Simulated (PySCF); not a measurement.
# Run report: CH7NSi, geometry relaxation

CH7NSi, computed with PBE0-D3(BJ)/def2-SVPD geometry optimisation, gas phase (PySCF 2.14.0).

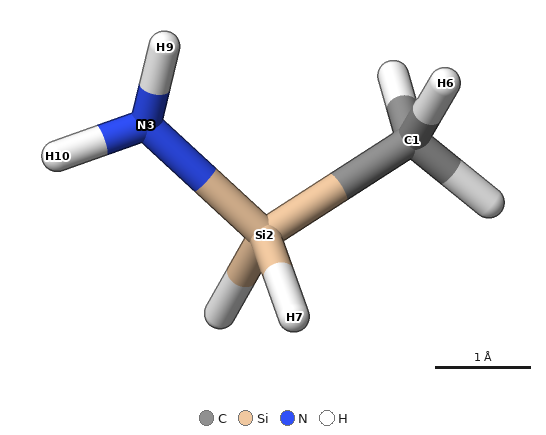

*The input geometry (stick view, seen at a tilt; atoms are numbered from 1 in the order of the input).*

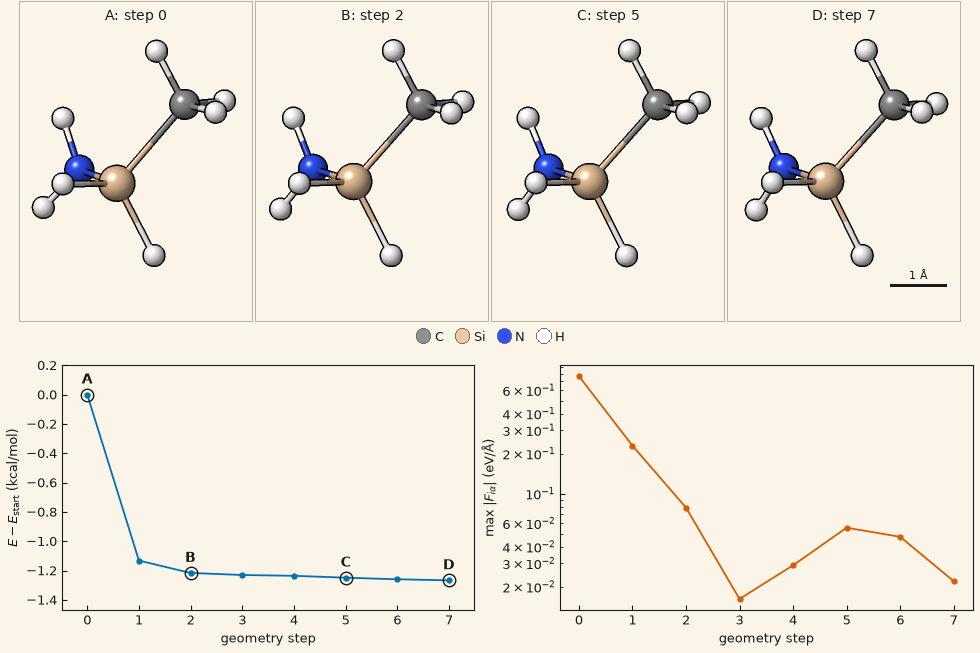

*Frames of the relaxation (ball-and-stick view, seen at a tilt) above the curves, on which the letters mark them (steps are counted from 0).*

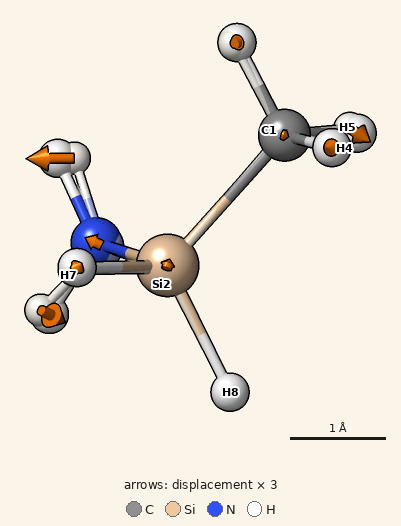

*Start (faint) and end (solid) with the displacements as orange arrows, magnified 3 times (ball-and-stick view, seen at a tilt). The two geometries are laid on each other by the best rigid fit.*

H9 moves most after the best rigid fit: 0.18 Å. Largest moves by element: H 0.18 Å, N 0.07 Å, Si 0.04 Å, C 0.03 Å. Distances before and after: Si2–H8 1.465 → 1.495 Å, Si2–H7 1.476 → 1.503 Å, C1–Si2 1.894 → 1.873 Å, Si2–N3 1.725 → 1.741 Å. Among the angles that change: C1–Si2–N3 106.1° → 109.1°, H7–Si2–H8 109.3° → 107.3°. The energy falls by 1.27 kcal/mol in 7 geometry steps. Largest force component: 0.77 eV/Å at the start, 0.022 eV/Å at the end. (Atoms are counted from 1 in the order of the input.)

These pictures come from the run below.

## The input
```
{"job": {"xc": "PBE0", "basis": "def2-SVPD", "d3": "d3bj", "grid": 2, "kind": "geom"}, "charge": 0, "multiplicity": 1}
C     -1.351518    -0.308057    -0.117583
Si     0.295508     0.615371    -0.266374
N      1.499918    -0.454932     0.348665
H     -2.152371     0.253129    -0.588694
H     -1.302235    -1.280111    -0.598640
H     -1.632206    -0.466785     0.919913
H      0.182764     1.906399     0.439178
H      0.674468     0.855868    -1.660536
H      1.320966    -0.952334     1.206324
H      2.464708    -0.168548     0.317747
```

The first line tells a small driver script what to run in PySCF; the rest is the geometry in Å.

Launch command:
```bash
OMP_NUM_THREADS=1 python <driver script> task.json out
```

## The program's output
```
step   0  E = -386.20225093  max force = 0.014943
step   1  E = -386.20405508  max force = 0.004474
step   2  E = -386.20418982  max force = 0.001532
step   3  E = -386.20421199  max force = 0.000316
step   4  E = -386.20422090  max force = 0.000565
step   5  E = -386.20424157  max force = 0.001082
step   6  E = -386.20425844  max force = 0.000925
step   7  E = -386.20427035  max force = 0.000427
optimisation converged
```

## Trajectory as extended XYZ (Å, eV, eV/Å), 8 frames, from step=0 to step=7
```
10
Properties=species:S:1:pos:R:3:forces:R:3 step=0 energy=-10509.09853
C    -1.3515   -0.3081   -0.1176    0.5800   0.4618  -0.1664
Si    0.2955    0.6154   -0.2664   -0.7684  -0.7278   0.1689
N     1.4999   -0.4549    0.3487    0.2987  -0.1434   0.1563
H    -2.1524    0.2531   -0.5887   -0.3965   0.2846  -0.2012
H    -1.3022   -1.2801   -0.5986    0.1071  -0.4218  -0.2451
H    -1.6322   -0.4668    0.9199   -0.0671  -0.0194   0.4960
H     0.1828    1.9064    0.4392   -0.0340   0.4557   0.1726
H     0.6745    0.8559   -1.6605    0.0468   0.2469  -0.5472
H     1.3210   -0.9523    1.2063   -0.0437  -0.1279   0.2020
H     2.4647   -0.1686    0.3177    0.2771  -0.0087  -0.0358
10
Properties=species:S:1:pos:R:3:forces:R:3 step=1 energy=-10509.14762
C    -1.3762   -0.2773   -0.1590    0.0125  -0.1249   0.0866
Si    0.2952    0.5679   -0.2256   -0.1121   0.2301  -0.0793
N     1.5092   -0.4833    0.4461   -0.0202  -0.0378   0.0102
H    -2.1608    0.3298   -0.6349    0.0668   0.0481  -0.0010
H    -1.3427   -1.2518   -0.6698    0.0047   0.0245   0.0111
H    -1.6861   -0.4532    0.8839    0.0074  -0.0052  -0.0302
H     0.1862    1.8984    0.4733   -0.0169  -0.0598  -0.0050
H     0.6774    0.8763   -1.6400    0.0620  -0.0615   0.0406
H     1.3322   -0.9432    1.3305    0.0090   0.0005  -0.0136
H     2.4879   -0.2395    0.3671   -0.0132  -0.0139  -0.0195
10
Properties=species:S:1:pos:R:3:forces:R:3 step=2 energy=-10509.15129
C    -1.3714   -0.2798   -0.1539   -0.0096  -0.0580   0.0269
Si    0.2906    0.5771   -0.2272   -0.0245   0.0788  -0.0270
N     1.4994   -0.4818    0.4424    0.0068  -0.0115   0.0187
H    -2.1502    0.3317   -0.6321    0.0015   0.0194  -0.0009
H    -1.3346   -1.2533   -0.6648    0.0020   0.0145  -0.0061
H    -1.6818   -0.4554    0.8879    0.0059   0.0059  -0.0078
H     0.1768    1.9034    0.4722   -0.0156  -0.0110   0.0044
H     0.6918    0.8737   -1.6368    0.0223  -0.0224   0.0053
H     1.3221   -0.9450    1.3246    0.0082  -0.0001  -0.0016
H     2.4794   -0.2464    0.3593    0.0031  -0.0156  -0.0119
10
Properties=species:S:1:pos:R:3:forces:R:3 step=3 energy=-10509.15190
C    -1.3709   -0.2806   -0.1523   -0.0045  -0.0046  -0.0081
Si    0.2890    0.5813   -0.2271    0.0100  -0.0052  -0.0007
N     1.4969   -0.4807    0.4424   -0.0026   0.0137   0.0162
H    -2.1485    0.3338   -0.6298   -0.0061   0.0012   0.0057
H    -1.3329   -1.2523   -0.6655   -0.0013   0.0042  -0.0074
H    -1.6805   -0.4563    0.8893    0.0037   0.0017   0.0026
H     0.1695    1.9063    0.4722   -0.0071   0.0002   0.0032
H     0.6996    0.8707   -1.6350    0.0038  -0.0026  -0.0008
H     1.3216   -0.9446    1.3246    0.0046   0.0023   0.0017
H     2.4783   -0.2533    0.3531   -0.0006  -0.0111  -0.0124
10
Properties=species:S:1:pos:R:3:forces:R:3 step=4 energy=-10509.15214
C    -1.3714   -0.2804   -0.1525    0.0005   0.0141  -0.0170
Si    0.2886    0.5822   -0.2266    0.0158  -0.0290   0.0053
N     1.4962   -0.4799    0.4440   -0.0090   0.0175   0.0154
H    -2.1491    0.3361   -0.6272   -0.0052  -0.0026   0.0069
H    -1.3340   -1.2503   -0.6691   -0.0029  -0.0006  -0.0043
H    -1.6793   -0.4579    0.8892    0.0021  -0.0038   0.0044
H     0.1659    1.9069    0.4724   -0.0026   0.0033   0.0011
H     0.7033    0.8683   -1.6339   -0.0009   0.0048  -0.0014
H     1.3235   -0.9417    1.3277    0.0036   0.0038   0.0020
H     2.4784   -0.2591    0.3476   -0.0013  -0.0074  -0.0125
10
Properties=species:S:1:pos:R:3:forces:R:3 step=5 energy=-10509.15270
C    -1.3732   -0.2793   -0.1544    0.0093   0.0416  -0.0243
Si    0.2881    0.5825   -0.2249    0.0161  -0.0556   0.0121
N     1.4947   -0.4775    0.4506   -0.0172   0.0133   0.0118
H    -2.1520    0.3447   -0.6179   -0.0013  -0.0063   0.0065
H    -1.3400   -1.2430   -0.6821   -0.0048  -0.0086   0.0033
H    -1.6755   -0.4651    0.8874   -0.0012  -0.0151   0.0042
H     0.1586    1.9071    0.4730    0.0056   0.0072  -0.0041
H     0.7120    0.8619   -1.6307   -0.0066   0.0159  -0.0010
H     1.3312   -0.9298    1.3408    0.0021   0.0066   0.0023
H     2.4783   -0.2773    0.3299   -0.0020   0.0011  -0.0107
10
Properties=species:S:1:pos:R:3:forces:R:3 step=6 energy=-10509.15316
C    -1.3754   -0.2775   -0.1570    0.0103   0.0432  -0.0178
Si    0.2881    0.5810   -0.2229    0.0069  -0.0475   0.0110
N     1.4934   -0.4757    0.4582   -0.0156   0.0006   0.0057
H    -2.1555    0.3546   -0.6073    0.0021  -0.0056   0.0038
H    -1.3481   -1.2346   -0.6969   -0.0040  -0.0097   0.0063
H    -1.6719   -0.4753    0.8843   -0.0024  -0.0177   0.0011
H     0.1547    1.9063    0.4729    0.0084   0.0069  -0.0062
H     0.7188    0.8564   -1.6273   -0.0065   0.0162   0.0000
H     1.3407   -0.9146    1.3567    0.0015   0.0074   0.0029
H     2.4773   -0.2964    0.3111   -0.0008   0.0063  -0.0069
10
Properties=species:S:1:pos:R:3:forces:R:3 step=7 energy=-10509.15348
C    -1.3776   -0.2752   -0.1596    0.0049   0.0220  -0.0033
Si    0.2883    0.5780   -0.2208   -0.0029  -0.0150   0.0050
N     1.4925   -0.4753    0.4650   -0.0074  -0.0138  -0.0022
H    -2.1585    0.3645   -0.5974    0.0029  -0.0017   0.0002
H    -1.3567   -1.2263   -0.7105   -0.0010  -0.0050   0.0036
H    -1.6698   -0.4866    0.8806   -0.0019  -0.0108  -0.0014
H     0.1552    1.9050    0.4723    0.0053   0.0031  -0.0044
H     0.7229    0.8525   -1.6243   -0.0024   0.0075   0.0006
H     1.3506   -0.8993    1.3722    0.0019   0.0066   0.0035
H     2.4753   -0.3132    0.2942    0.0006   0.0071  -0.0016
```

## Summary

- outcome: converged
- total energy: −386.204270 hartree
- dipole moment: 0.94 D
- point group: C1
- hardware: 1 CPU thread, shared host
- wall time: 56 s
- peak memory: 0.55 GiB

Hardware used: one thread of Arm Neoverse N1. The machine was shared with other jobs.
